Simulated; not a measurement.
## C$_{2}$H$_{6}$Al: frequency calculation

System: C$_{2}$H$_{6}$Al, multiplicity 2, SMILES [CH3][Al][CH3].
Method: HF/6-31G*, UHF.

The geometry was optimised with HF/6-31G*. Figures and captions count atoms from 1; the log counts them from 0 in places.

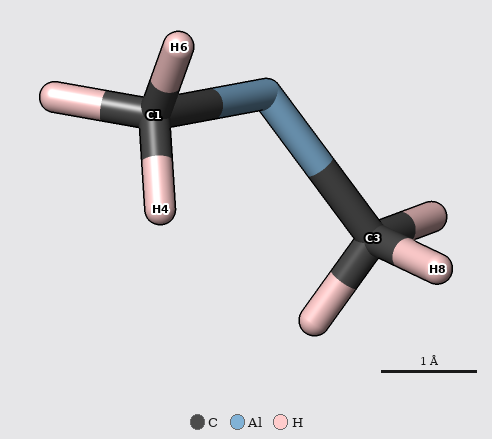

**Figure 1.** The structure (stick view, seen at a tilt; atoms are numbered from 1 in the order of the input). Sticks mark near contacts. Bond lengths as drawn: Al–C 1.99 Å and C–H 1.09 Å.

The input:
```yaml
crystal:
  periodic: [false, false, false]
  atoms:
    - {symbol: C, position_ang: [-0.823616, 1.148828, -0.957069]}
    - {symbol: Al, position_ang: [0.725706, 0.700314, 0.209801]}
    - {symbol: C, position_ang: [0.884580, -1.130995, 0.969841]}
    - {symbol: H, position_ang: [-1.492073, 0.302808, -1.103521]}
    - {symbol: H, position_ang: [-0.494207, 1.484202, -1.939401]}
    - {symbol: H, position_ang: [-1.410202, 1.964320, -0.536210]}
    - {symbol: H, position_ang: [0.931607, -1.873324, 0.172525]}
    - {symbol: H, position_ang: [0.006988, -1.374717, 1.569247]}
    - {symbol: H, position_ang: [1.759817, -1.267734, 1.597687]}
basis:
  gaussian:
    orbitals: "6-31G*"
magnetization:
  spin_polarized: true
  initial_magnetization: 1
hamiltonian:
  xc: hf
phonons:
  temperatures: {t_min: 298.15, t_max: 298.15, t_step: 1}
```

Command:
```bash
dft run input.yaml --threads 1 --pin off --max-ram 3480MiB --events-out events.jsonl --progress --plain --runs-dir runs
```

Output:
```
Functional definition: HF
  name "HF"
  exchange = exact_x
  correlation = 0
702 factors; integrals over basis functions are off by at most 3.8e-4 eV
mean field evaluation 1: about -8734.7421 eV, gradient 2.1e1 eV
mean field evaluation 2: about -8734.7687 eV, gradient 2.1e1 eV
mean field evaluation 4: about -8737.5083 eV, gradient 2.1e0 eV
mean field evaluation 8: about -8737.5960 eV, gradient 2.5e-1 eV
mean field -8737.59819506 eV, -321.1008111115 hartree, gradient 3.2e-5 eV, S^2 0.753418; 0 other end points of the search recorded, 0 dependent functions left out
the calculation of the forces begins
reference -8737.59819506 eV, -321.1008111115 hartree; 16, 15 occupied and 45, 46 virtual orbitals, 702 factors
these checks for a lower state are left out or cut short: stability, starts, cluster_reference, orbital_swaps, neighbouring_geometries, increment
702 factors; integrals over basis functions are off by at most 3.8e-4 eV
mean field evaluation 16: about -8737.5981 eV, gradient 4.7e-5 eV
mean field -8737.59806249 eV, -321.1008062398 hartree, gradient 2.0e-6 eV, S^2 0.753403; 0 other end points of the search recorded, 0 dependent functions left out
[... from here on the field's lines of each further geometry are left out, up to the last ...]
the calculation of the forces begins
reference -8737.59814684 eV, -321.1008093397 hartree; 16, 15 occupied and 45, 46 virtual orbitals, 702 factors
these checks for a lower state are left out or cut short: stability, starts, cluster_reference, orbital_swaps, neighbouring_geometries, increment
702 factors; integrals over basis functions are off by at most 3.8e-4 eV
mean field -8737.59814671 eV, -321.1008093347 hartree, gradient 2.0e-6 eV, S^2 0.753418; 0 other end points of the search recorded, 0 dependent functions left out
the calculation of the forces begins
reference -8737.59814671 eV, -321.1008093347 hartree; 16, 15 occupied and 45, 46 virtual orbitals, 702 factors
WARN: phonons: modes at or below zero, which the zero-point energy, F, S and C_V leave out: 1, the lowest at -43.90 cm⁻¹. A minimum has none, and a first-order saddle one
Total energy: -8737.59819506 eV, -321.1008111115 hartree
Atom 0 at    -0.823616     1.148828    -0.957069 Å, force     0.000149    -0.000177    -0.000161 eV/Å
Atom 1 at     0.725706     0.700314     0.209801 Å, force     0.000040     0.000145    -0.000035 eV/Å
Atom 2 at     0.884580    -1.130995     0.969841 Å, force    -0.000183    -0.000065    -0.000293 eV/Å
Atom 3 at    -1.492073     0.302808    -1.103521 Å, force     0.000021     0.000010    -0.000018 eV/Å
Atom 4 at    -0.494207     1.484202    -1.939401 Å, force     0.000018     0.000036     0.000129 eV/Å
Atom 5 at    -1.410202     1.964320    -0.536210 Å, force    -0.000016    -0.000121     0.000167 eV/Å
Atom 6 at     0.931607    -1.873324     0.172525 Å, force    -0.000074     0.000072     0.000110 eV/Å
Atom 7 at     0.006988    -1.374717     1.569247 Å, force     0.000050     0.000052     0.000091 eV/Å
Atom 8 at     1.759817    -1.267734     1.597687 Å, force    -0.000005     0.000048     0.000010 eV/Å
Dipole moment:    -0.011023    -0.012074    -0.002822 e Å
Vibrations: -43.90 51.01 178.50 566.55 605.37 640.16 654.10 692.51 814.06 1376.41 1385.07 1592.25 1595.70 1599.36 1602.23 3158.82 3165.31 3213.78 3226.25 3239.00 3256.25 cm⁻¹, zero-point energy 2.021727 eV
```

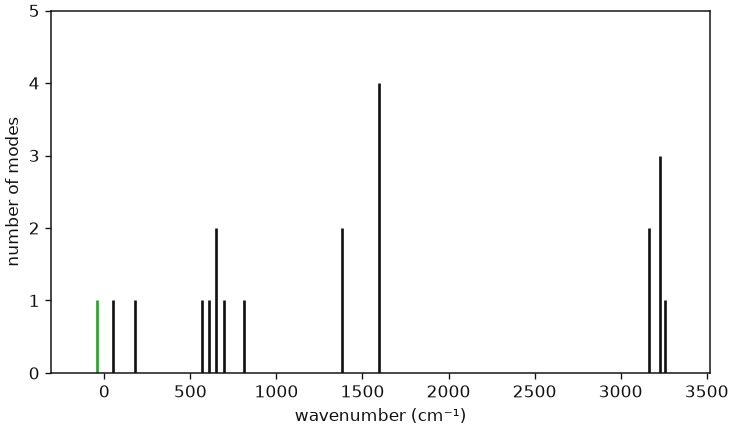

**Figure 2.** Harmonic vibrational wavenumbers from the force constants; neighbouring modes closer than 15 cm⁻¹ are counted in one stick, and imaginary ones are drawn at negative wavenumbers. 21 modes from 44i to 3256 cm⁻¹, 1 imaginary beyond 8i (44i cm⁻¹): not a clean minimum; so soft a mode can be a shallow saddle, an incomplete relaxation or noise of the force constants.

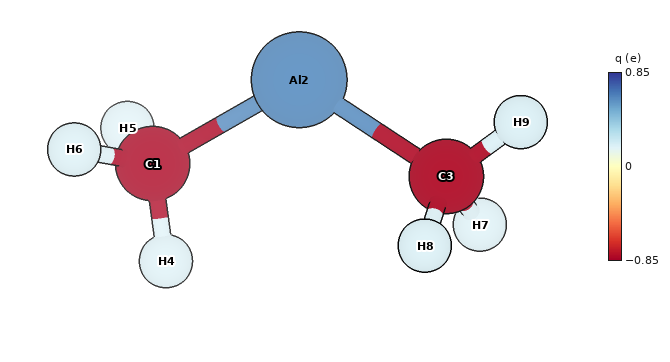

**Figure 3.** Mulliken charges, as the colour of each atom (ball-and-stick view, seen at a tilt; atoms are numbered from 1 in the order of the input; Mulliken charges depend strongly on the basis). By element: C −0.81, Al +0.60 and H +0.17 e.

Results in brief:

| quantity | value |
| --- | --- |
| outcome | converged |
| total energy | −321.100811 hartree |
| basis functions | 61 |
| largest force | 0.000 eV/Å |
| ⟨S²⟩ | 0.753 |
| zero-point energy | 0.074297 hartree |
| dipole moment | 0.08 D |
| wavenumbers, lowest and highest | 44i and 3256 cm⁻¹ |
| hardware | 1 thread of Arm Neoverse V2, 24 GiB of memory available, shared host |
| wall time | 33 s |
| peak memory | 0.11 GiB |
